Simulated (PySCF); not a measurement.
**C2H4GeN2Si: core binding energies at several levels of theory**

Aim: compute the core binding energies of C2H4GeN2Si (`N#C[SiH2][GeH2][C]#N`) at several levels, and see how far they spread and what each costs.

The runs use PySCF 2.14.0, with density-fitted response routines of our own; the level of theory stands in each step. All values are computed, except where a source is named. Atoms are numbered from 0 throughout.

## (1) The molecule as given

10 atoms, charge 0, multiplicity 1; geometry from: GFN2-xTB. The atoms were then displaced at random by about 0.01 Å, so the start is not that level's minimum.

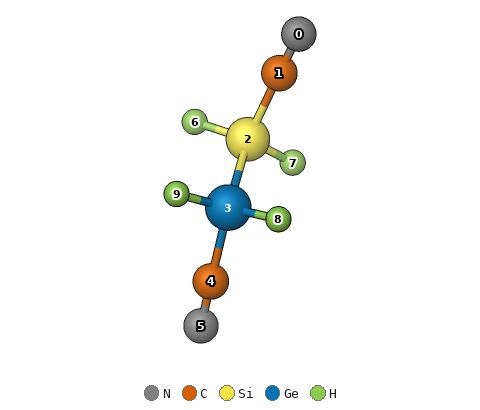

The starting geometry (nitrogen grey, carbon orange, silicon yellow, germanium blue, hydrogen green), atoms numbered; sticks join atoms by distance.

## (2) Relaxing the molecule at PBE0-D3(BJ)/def2-SVP

The job: settings as JSON, then the geometry in Å.

```
{"job": {"xc": "PBE0", "basis": "def2-SVP", "d3": "d3bj", "grid": 1, "shake": 0.01, "kind": "geom"}, "charge": 0, "multiplicity": 1}
N     -3.381180    -0.563650     0.671690
C     -2.443430     0.021210     0.411040
Si    -0.859780     0.895190    -0.011060
Ge     0.772230    -0.798400    -0.406890
C      2.489910    -0.044060    -0.497910
N      3.519920     0.465100    -0.531110
H     -1.095660     1.701500    -1.195260
H     -0.484590     1.713320     1.163320
H      0.893080    -1.865140     0.663590
H      0.639930    -1.546010    -1.699820
```

Launch:

```console
> OMP_NUM_THREADS=1 python probes_run.py task.json out
```

This one command runs all jobs of the session in turn.

The log of the run:

```text
step   0  E = -2553.48912387  max force = 0.054725
step   1  E = -2553.49400812  max force = 0.005825
step   2  E = -2553.49435200  max force = 0.001220
step   3  E = -2553.49440409  max force = 0.001032
step   4  E = -2553.49444469  max force = 0.000973
step   5  E = -2553.49446035  max force = 0.000446
step   6  E = -2553.49447489  max force = 0.000356
optimisation converged
```

Run time: 48 s. Hardware: 1 thread of Arm Neoverse V2, shared host; peak memory 0.52 GiB.

The steps of the relaxation:

```csv
step,energy from step 0 (eV),largest force component (eV/Å)
0,0.0000,2.8141
1,-0.1329,0.2995
2,-0.1423,0.0627
3,-0.1437,0.0531
4,-0.1448,0.0500
5,-0.1452,0.0229
6,-0.1456,0.0183
```

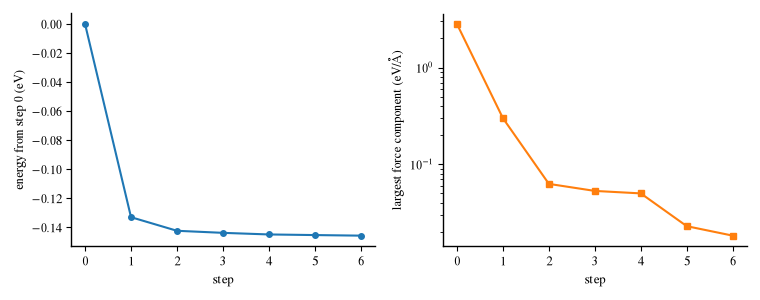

Energy and force, step by step.

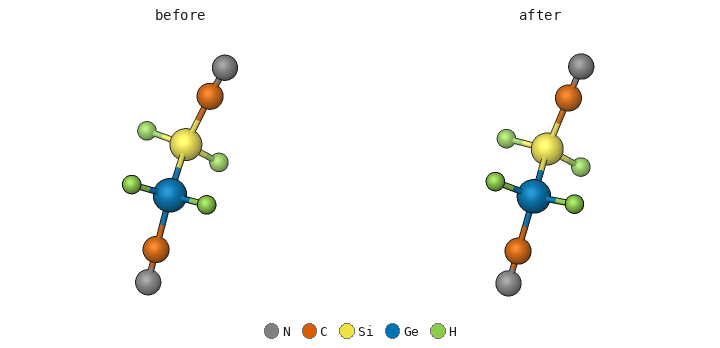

The geometry before (left) and after (right).

Distances of close pairs at the start and the end, largest changes first:

```csv
bond,before (Å),after (Å),change (Å)
Ge3–C4,1.878,1.926,+0.048
Si2–H6,1.452,1.488,+0.036
Ge3–H9,1.499,1.532,+0.033
N0–C1,1.136,1.160,+0.025
Ge3–H8,1.516,1.532,+0.016
C4–N5,1.149,1.160,+0.010
Si2–H7,1.480,1.487,+0.008
C1–Si2,1.857,1.856,-0.002
```

The next job starts from the end point, and lists it.

```csv
at the end point,value
point group (found at 0.08 Å tolerance),C1
"rotational constants (GHz, main isotopes)","5.292, 0.904, 0.789"
dipole moment (D),0.51
```

## (3) Core-electron binding energies: SCAN, X2C

The job: settings as JSON, then the geometry in Å.

```
{"job": {"kind": "xps"}, "charge": 0, "multiplicity": 1}
N     -3.705904    -0.244238     0.592613
C     -2.691211     0.285155     0.403455
Si    -1.038384     1.062458     0.076335
Ge     0.480585    -0.743843    -0.267563
C      2.221438     0.068892    -0.408646
N      3.245548     0.606378    -0.492737
H     -1.160508     1.904057    -1.144108
H     -0.658509     1.866530     1.268355
H      0.527057    -1.707180     0.922680
H      0.225350    -1.481246    -1.586343
```

Level: delta-SCF UKS SCAN, pcX-2 on the ionised atom, pcseg-1 elsewhere, spin-free X2C.

The log of the run:

```text
ground state, core basis on atom 0 (N), 152 functions
  cycle   1  E = -2572.00822644  |g| = 4.98e-01
  cycle   2  E = -2571.60025859  |g| = 1.35e+00
  cycle   3  E = -2572.06432067  |g| = 2.09e-01
  cycle   4  E = -2572.07471363  |g| = 3.73e-02
  cycle   5  E = -2572.07483081  |g| = 3.50e-02
  cycle   6  E = -2572.07510207  |g| = 6.36e-03
  cycle   7  E = -2572.07511368  |g| = 1.65e-03
  cycle   8  E = -2572.07511471  |g| = 4.13e-04
  E(ground) = -2572.24358565 Eh
hole in N 1s of atom 0
  cycle   1  E = -2556.45775873  |g| = 1.84e+00
  cycle   2  E = -2550.17534824  |g| = 2.94e+00
  cycle   3  E = -2544.85587035  |g| = 2.99e+00
  cycle   4  E = -2556.81434804  |g| = 8.62e-01
  cycle   5  E = -2556.56811191  |g| = 1.20e+00
  cycle   6  E = -2557.14879792  |g| = 2.18e-01
  cycle   7  E = -2557.14831990  |g| = 2.15e-01
  cycle   8  E = -2557.17057234  |g| = 1.87e-02
  cycle   9  E = -2557.17091256  |g| = 1.13e-02
  cycle  10  E = -2557.17106909  |g| = 6.45e-03
  cycle  11  E = -2557.17113690  |g| = 4.38e-03
  cycle  12  E = -2557.17116205  |g| = 1.40e-03
  cycle  13  E = -2557.17116130  |g| = 3.73e-04
  E(ion) = -2557.33871135 Eh   <S^2> = 0.8224   hole on atom = 1.000   binding energy = 405.582 eV
ground state, core basis on atom 1 (C), 152 functions
  cycle   1  E = -2572.06481707  |g| = 5.81e-02
  cycle   2  E = -2572.06437759  |g| = 4.78e-02
  cycle   3  E = -2572.06382352  |g| = 6.79e-02
  cycle   4  E = -2572.06488577  |g| = 5.00e-03
  cycle   5  E = -2572.06489156  |g| = 1.57e-03
  cycle   6  E = -2572.06489525  |g| = 4.75e-04
  E(ground) = -2572.23686167 Eh
hole in C 1s of atom 1
  cycle   1  E = -2560.77305451  |g| = 1.50e+00
  cycle   2  E = -2552.95475540  |g| = 2.94e+00
  cycle   3  E = -2549.90683621  |g| = 2.83e+00
  cycle   4  E = -2561.18993334  |g| = 5.03e-01
  cycle   5  E = -2560.96766101  |g| = 8.52e-01
  cycle   6  E = -2561.31189902  |g| = 1.71e-01
  cycle   7  E = -2561.32498889  |g| = 7.86e-02
  cycle   8  E = -2561.32767686  |g| = 4.78e-02
  cycle   9  E = -2561.32852210  |g| = 2.09e-02
  cycle  10  E = -2561.32877324  |g| = 4.54e-03
  cycle  11  E = -2561.32880125  |g| = 2.68e-03
  cycle  12  E = -2561.32882571  |g| = 1.70e-03
  cycle  13  E = -2561.32883291  |g| = 7.07e-04
  cycle  14  E = -2561.32883490  |g| = 1.59e-04
  E(ion) = -2561.49823432 Eh   <S^2> = 0.8217   hole on atom = 1.000   binding energy = 292.213 eV
ground state, core basis on atom 2 (Si), 163 functions
  cycle   1  E = -2572.15342181  |g| = 2.88e-01
  cycle   2  E = -2572.15197564  |g| = 8.98e-02
  cycle   3  E = -2572.14059814  |g| = 2.35e-01
  cycle   4  E = -2572.15367600  |g| = 1.42e-02
  cycle   5  E = -2572.15370221  |g| = 4.60e-03
  cycle   6  E = -2572.15370728  |g| = 1.69e-03
  cycle   7  E = -2572.15370739  |g| = 2.26e-04
  E(ground) = -2572.28245074 Eh
hole in Si 1s of atom 2
  cycle   1  E = -2503.16253818  |g| = 4.35e+00
  cycle   2  E = -2501.07148786  |g| = 2.86e+00
  cycle   3  E = -2495.24558198  |g| = 3.00e+00
  cycle   4  E = -2504.02984559  |g| = 5.79e-01
  cycle   5  E = -2503.89097797  |g| = 8.35e-01
  cycle   6  E = -2504.19531559  |g| = 2.65e-01
  cycle   7  E = -2504.22845274  |g| = 8.27e-02
  cycle   8  E = -2504.23100379  |g| = 4.81e-02
  cycle   9  E = -2504.23215207  |g| = 1.07e-02
  cycle  10  E = -2504.23220599  |g| = 3.31e-03
  cycle  11  E = -2504.23221570  |g| = 7.82e-04
  cycle  12  E = -2504.23221348  |g| = 3.19e-04
  E(ion) = -2504.36839598 Eh   <S^2> = 0.7525   hole on atom = 1.000   binding energy = 1848.036 eV
hole in Si 2p of atom 2
  cycle   1  E = -2567.82116827  |g| = 1.24e+00
  cycle   2  E = -2566.96789021  |g| = 1.59e+00
  cycle   3  E = -2567.63973750  |g| = 1.02e+00
  cycle   4  E = -2568.10741805  |g| = 3.16e-01
  cycle   5  E = -2568.14568202  |g| = 1.24e-01
  cycle   6  E = -2568.15182702  |g| = 8.49e-02
  cycle   7  E = -2568.15505659  |g| = 1.98e-02
  cycle   8  E = -2568.15523626  |g| = 5.21e-03
  cycle   9  E = -2568.15525207  |g| = 1.18e-03
  cycle  10  E = -2568.15525382  |g| = 3.89e-04
  E(ion) = -2568.29456563 Eh   <S^2> = 0.7520   hole on atom = 1.002   binding energy = 108.516 eV
  2p3/2 = 108.282 eV   2p1/2 = 108.906 eV
ground state, core basis on atom 4 (C), 152 functions
  cycle   1  E = -2572.06637063  |g| = 5.91e-02
  cycle   2  E = -2572.06620042  |g| = 3.47e-02
  cycle   3  E = -2572.06560821  |g| = 6.21e-02
  cycle   4  E = -2572.06647298  |g| = 7.64e-03
  cycle   5  E = -2572.06649159  |g| = 1.33e-03
  cycle   6  E = -2572.06649305  |g| = 9.96e-04
  cycle   7  E = -2572.06649159  |g| = 1.37e-04
  E(ground) = -2572.23805374 Eh
hole in C 1s of atom 4
  cycle   1  E = -2560.77656314  |g| = 1.50e+00
  cycle   2  E = -2552.65944564  |g| = 2.99e+00
  cycle   3  E = -2550.25063520  |g| = 2.77e+00
  cycle   4  E = -2561.19609725  |g| = 5.15e-01
  cycle   5  E = -2560.93550041  |g| = 8.88e-01
  cycle   6  E = -2561.32230354  |g| = 1.55e-01
  cycle   7  E = -2561.33317681  |g| = 6.87e-02
  cycle   8  E = -2561.33596602  |g| = 2.80e-02
  cycle   9  E = -2561.33611391  |g| = 2.56e-02
  cycle  10  E = -2561.33642244  |g| = 4.93e-03
  cycle  11  E = -2561.33644982  |g| = 2.46e-03
  cycle  12  E = -2561.33647429  |g| = 1.44e-03
  cycle  13  E = -2561.33647956  |g| = 6.72e-04
  cycle  14  E = -2561.33647920  |g| = 1.96e-04
  E(ion) = -2561.50699682 Eh   <S^2> = 0.8262   hole on atom = 1.000   binding energy = 292.007 eV
ground state, core basis on atom 5 (N), 152 functions
  cycle   1  E = -2572.07509809  |g| = 7.45e-02
  cycle   2  E = -2572.07417755  |g| = 6.89e-02
  cycle   3  E = -2572.07356813  |g| = 8.62e-02
  cycle   4  E = -2572.07521397  |g| = 4.13e-03
  cycle   5  E = -2572.07521846  |g| = 2.24e-03
  cycle   6  E = -2572.07521817  |g| = 7.87e-04
  cycle   7  E = -2572.07521853  |g| = 5.33e-05
  E(ground) = -2572.24374470 Eh
hole in N 1s of atom 5
  cycle   1  E = -2556.46675663  |g| = 1.84e+00
  cycle   2  E = -2550.25048607  |g| = 2.97e+00
  cycle   3  E = -2545.15800626  |g| = 2.93e+00
  cycle   4  E = -2556.83603636  |g| = 8.60e-01
  cycle   5  E = -2556.59776040  |g| = 1.19e+00
  cycle   6  E = -2557.16084038  |g| = 1.97e-01
  cycle   7  E = -2557.15714734  |g| = 2.12e-01
  cycle   8  E = -2557.17903491  |g| = 1.95e-02
  cycle   9  E = -2557.17943576  |g| = 1.06e-02
  cycle  10  E = -2557.17959326  |g| = 5.74e-03
  cycle  11  E = -2557.17965161  |g| = 3.93e-03
  cycle  12  E = -2557.17967198  |g| = 1.46e-03
  cycle  13  E = -2557.17967106  |g| = 3.99e-04
  E(ion) = -2557.34841459 Eh   <S^2> = 0.8212   hole on atom = 1.000   binding energy = 405.323 eV
```

Run time: 34 s. Hardware: 1 thread of Arm Neoverse V2, shared host; peak memory 0.52 GiB.

The holes in one table. −ε is the ground-state orbital energy:

```csv
hole,stands for,environment,ΔSCF (eV; 2p as the shell's mean),−ε (eV),⟨S²⟩
N1s on N0,N0,nitrile nitrogen,405.58,386.8,0.822
C1s on C1,C1,nitrile carbon,292.21,274.9,0.822
Si1s on Si2,Si2,"silicon bonded to C, Ge, 2 H",1848.04,1795.1,0.752
Si2p on Si2,Si2,"silicon bonded to C, Ge, 2 H",108.49,97.9,0.752
C1s on C4,C4,nitrile carbon,292.01,274.8,0.826
N1s on N5,N5,nitrile nitrogen,405.32,386.5,0.821
```

With the spin-orbit splitting: Si2 2p3/2 108.28, 2p1/2 108.91 eV. The table gives each 2p level as the mean over the whole 2p shell (two parts 2p3/2, one part 2p1/2), which differs a little from the single hole in the log.

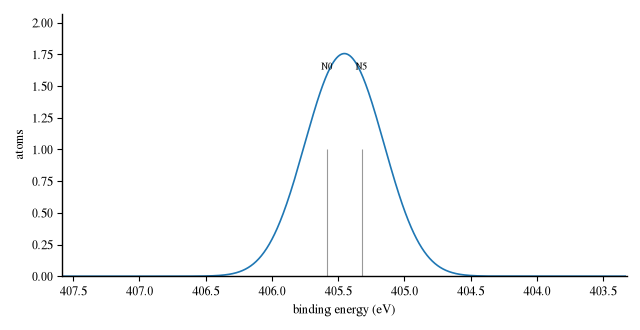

The N1s photoelectron lines, weighted by the number of atoms. Lines are broadened to a width of 0.60 eV (Gaussian).

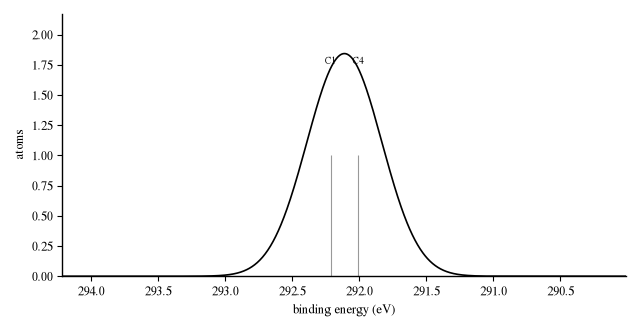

The C1s photoelectron lines, weighted by the number of atoms. Lines are broadened to a width of 0.60 eV (Gaussian).

## (4) Core holes by ΔSCF: B3LYP, X2C

Settings changed since step 3:

```diff
@@ -1,2 +1,2 @@
-{"job": {"kind": "xps"}, "charge": 0, "multiplicity": 1}
+{"job": {"kind": "xps", "xc": "B3LYP"}, "charge": 0, "multiplicity": 1}
 N     -3.705904    -0.244238     0.592613
```

With the program's defaults for keys left out, this is: delta-SCF UKS B3LYP, pcX-2 on the ionised atom, pcseg-1 elsewhere, spin-free X2C.

The log of the run:

```text
ground state, core basis on atom 0 (N), 152 functions
  cycle   1  E = -2572.20490890  |g| = 5.27e-01
  cycle   2  E = -2571.84565272  |g| = 1.34e+00
  cycle   3  E = -2572.27836294  |g| = 1.03e-01
  cycle   4  E = -2572.28099895  |g| = 3.61e-02
  cycle   5  E = -2572.28134303  |g| = 4.16e-03
  cycle   6  E = -2572.28134173  |g| = 4.49e-03
  cycle   7  E = -2572.28134548  |g| = 5.99e-04
  cycle   8  E = -2572.28134614  |g| = 1.42e-04
  E(ground) = -2572.28467050 Eh
hole in N 1s of atom 0
  cycle   1  E = -2556.67153758  |g| = 1.85e+00
  cycle   2  E = -2550.83789769  |g| = 2.99e+00
  cycle   3  E = -2545.94594497  |g| = 2.89e+00
  cycle   4  E = -2557.10797988  |g| = 7.84e-01
  cycle   5  E = -2557.02150958  |g| = 9.46e-01
  cycle   6  E = -2557.36561492  |g| = 1.28e-01
  cycle   7  E = -2557.36685974  |g| = 1.18e-01
  cycle   8  E = -2557.37311727  |g| = 1.49e-02
  cycle   9  E = -2557.37331353  |g| = 6.02e-03
  cycle  10  E = -2557.37335272  |g| = 2.46e-03
  cycle  11  E = -2557.37336039  |g| = 1.61e-03
  cycle  12  E = -2557.37336676  |g| = 5.45e-04
  cycle  13  E = -2557.37336875  |g| = 1.59e-04
  E(ion) = -2557.37672198 Eh   <S^2> = 0.7794   hole on atom = 1.000   binding energy = 405.666 eV
ground state, core basis on atom 1 (C), 152 functions
  cycle   1  E = -2572.27320604  |g| = 5.48e-02
  cycle   2  E = -2572.27140526  |g| = 9.81e-02
  cycle   3  E = -2572.27337332  |g| = 2.39e-02
  cycle   4  E = -2572.27349687  |g| = 3.07e-03
  cycle   5  E = -2572.27350194  |g| = 1.28e-03
  cycle   6  E = -2572.27350054  |g| = 1.19e-04
  E(ground) = -2572.27684527 Eh
hole in C 1s of atom 1
  cycle   1  E = -2560.98487431  |g| = 1.51e+00
  cycle   2  E = -2553.60068049  |g| = 2.87e+00
  cycle   3  E = -2550.64287450  |g| = 2.86e+00
  cycle   4  E = -2561.44176928  |g| = 3.72e-01
  cycle   5  E = -2561.39990588  |g| = 5.26e-01
  cycle   6  E = -2561.51578337  |g| = 1.53e-01
  cycle   7  E = -2561.52836678  |g| = 4.14e-02
  cycle   8  E = -2561.52951776  |g| = 1.90e-02
  cycle   9  E = -2561.52964555  |g| = 9.30e-03
  cycle  10  E = -2561.52969181  |g| = 2.86e-03
  cycle  11  E = -2561.52970462  |g| = 1.42e-03
  cycle  12  E = -2561.52971280  |g| = 5.87e-04
  cycle  13  E = -2561.52971416  |g| = 1.69e-04
  E(ion) = -2561.53307334 Eh   <S^2> = 0.7821   hole on atom = 1.000   binding energy = 292.353 eV
ground state, core basis on atom 2 (Si), 163 functions
  cycle   1  E = -2572.33384271  |g| = 1.64e-01
  cycle   2  E = -2572.33393013  |g| = 3.49e-02
  cycle   3  E = -2572.33395251  |g| = 2.37e-02
  cycle   4  E = -2572.33399436  |g| = 1.58e-02
  cycle   5  E = -2572.33404862  |g| = 1.58e-03
  cycle   6  E = -2572.33404784  |g| = 2.10e-04
  E(ground) = -2572.33759173 Eh
hole in Si 1s of atom 2
  cycle   1  E = -2503.38129819  |g| = 4.39e+00
  cycle   2  E = -2503.37502305  |g| = 2.18e+00
  cycle   3  E = -2503.56858559  |g| = 1.32e+00
  cycle   4  E = -2504.23748641  |g| = 7.19e-01
  cycle   5  E = -2504.45172426  |g| = 1.91e-01
  cycle   6  E = -2504.46947784  |g| = 5.71e-02
  cycle   7  E = -2504.47018441  |g| = 4.42e-02
  cycle   8  E = -2504.47103523  |g| = 5.25e-03
  cycle   9  E = -2504.47105036  |g| = 8.02e-04
  cycle  10  E = -2504.47105138  |g| = 1.89e-04
  E(ion) = -2504.47455890 Eh   <S^2> = 0.7519   hole on atom = 1.000   binding energy = 1846.647 eV
hole in Si 2p of atom 2
  cycle   1  E = -2568.00968976  |g| = 1.23e+00
  cycle   2  E = -2567.77546847  |g| = 1.20e+00
  cycle   3  E = -2568.11795674  |g| = 7.06e-01
  cycle   4  E = -2568.33432217  |g| = 1.77e-01
  cycle   5  E = -2568.34679500  |g| = 5.53e-02
  cycle   6  E = -2568.34847899  |g| = 1.74e-02
  cycle   7  E = -2568.34858748  |g| = 9.33e-03
  cycle   8  E = -2568.34862836  |g| = 1.28e-03
  cycle   9  E = -2568.34862858  |g| = 3.19e-04
  E(ion) = -2568.35208501 Eh   <S^2> = 0.7522   hole on atom = 1.002   binding energy = 108.451 eV
  2p3/2 = 108.212 eV   2p1/2 = 108.832 eV
ground state, core basis on atom 4 (C), 152 functions
  cycle   1  E = -2572.27481327  |g| = 4.75e-02
  cycle   2  E = -2572.27424904  |g| = 5.72e-02
  cycle   3  E = -2572.27470533  |g| = 3.50e-02
  cycle   4  E = -2572.27496713  |g| = 4.85e-03
  cycle   5  E = -2572.27497035  |g| = 1.02e-03
  cycle   6  E = -2572.27497165  |g| = 4.13e-04
  E(ground) = -2572.27816567 Eh
hole in C 1s of atom 4
  cycle   1  E = -2560.98969964  |g| = 1.51e+00
  cycle   2  E = -2553.47913991  |g| = 2.91e+00
  cycle   3  E = -2550.81154585  |g| = 2.77e+00
  cycle   4  E = -2561.47461192  |g| = 3.20e-01
  cycle   5  E = -2561.41650698  |g| = 5.11e-01
  cycle   6  E = -2561.53041371  |g| = 1.19e-01
  cycle   7  E = -2561.53813727  |g| = 3.52e-02
  cycle   8  E = -2561.53884356  |g| = 2.67e-02
  cycle   9  E = -2561.53914744  |g| = 1.06e-02
  cycle  10  E = -2561.53920026  |g| = 2.15e-03
  cycle  11  E = -2561.53921256  |g| = 1.24e-03
  cycle  12  E = -2561.53921980  |g| = 5.00e-04
  E(ion) = -2561.54249189 Eh   <S^2> = 0.7825   hole on atom = 1.000   binding energy = 292.133 eV
ground state, core basis on atom 5 (N), 152 functions
  cycle   1  E = -2572.28138032  |g| = 6.19e-02
  cycle   2  E = -2572.27978907  |g| = 9.36e-02
  cycle   3  E = -2572.28137167  |g| = 3.59e-02
  cycle   4  E = -2572.28164299  |g| = 2.17e-03
  cycle   5  E = -2572.28164527  |g| = 1.43e-03
  cycle   6  E = -2572.28164858  |g| = 2.12e-04
  E(ground) = -2572.28498214 Eh
hole in N 1s of atom 5
  cycle   1  E = -2556.68256996  |g| = 1.85e+00
  cycle   2  E = -2551.18379162  |g| = 3.01e+00
  cycle   3  E = -2548.92566826  |g| = 2.81e+00
  cycle   4  E = -2557.21080683  |g| = 6.14e-01
  cycle   5  E = -2557.10843505  |g| = 8.44e-01
  cycle   6  E = -2557.38084491  |g| = 7.16e-02
  cycle   7  E = -2557.37916273  |g| = 9.88e-02
  cycle   8  E = -2557.38352767  |g| = 9.37e-03
  cycle   9  E = -2557.38360599  |g| = 4.06e-03
  cycle  10  E = -2557.38362565  |g| = 1.99e-03
  cycle  11  E = -2557.38363288  |g| = 1.06e-03
  cycle  12  E = -2557.38363620  |g| = 4.08e-04
  E(ion) = -2557.38698007 Eh   <S^2> = 0.7777   hole on atom = 1.000   binding energy = 405.395 eV
```

Wall time 59 s (1 thread of Arm Neoverse V2, shared host); peak memory 0.69 GiB.

The holes in one table. −ε is the ground-state orbital energy:

```csv
hole,stands for,environment,ΔSCF (eV; 2p as the shell's mean),−ε (eV),⟨S²⟩
N1s on N0,N0,nitrile nitrogen,405.67,390.6,0.779
C1s on C1,C1,nitrile carbon,292.35,278.3,0.782
Si1s on Si2,Si2,"silicon bonded to C, Ge, 2 H",1846.65,1804.7,0.752
Si2p on Si2,Si2,"silicon bonded to C, Ge, 2 H",108.42,100.5,0.752
C1s on C4,C4,nitrile carbon,292.13,278.2,0.782
N1s on N5,N5,nitrile nitrogen,405.40,390.3,0.778
```

With the spin-orbit splitting: Si2 2p3/2 108.21, 2p1/2 108.83 eV. The table gives each 2p level as the mean over the whole 2p shell (two parts 2p3/2, one part 2p1/2), which differs a little from the single hole in the log.

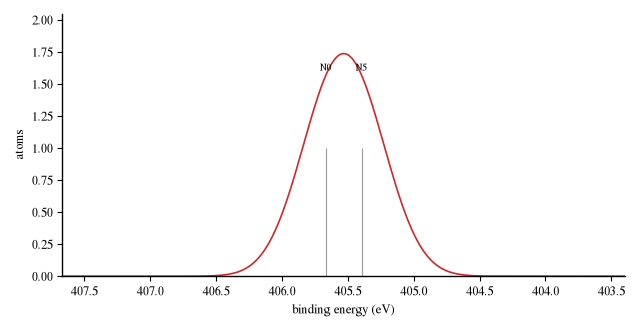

The N1s photoelectron lines, weighted by the number of atoms. Lines are broadened to a width of 0.60 eV (Gaussian).

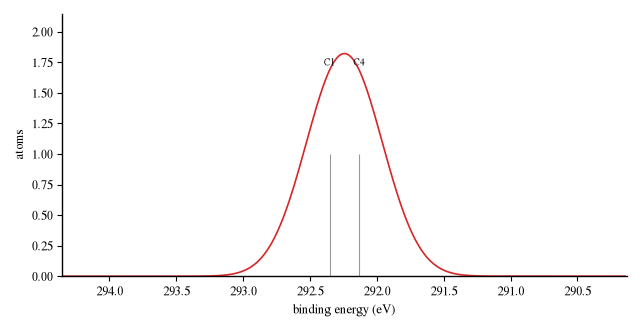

The C1s photoelectron lines, weighted by the number of atoms. Lines are broadened to a width of 0.60 eV (Gaussian).

(Continued in part 2 of 4.)
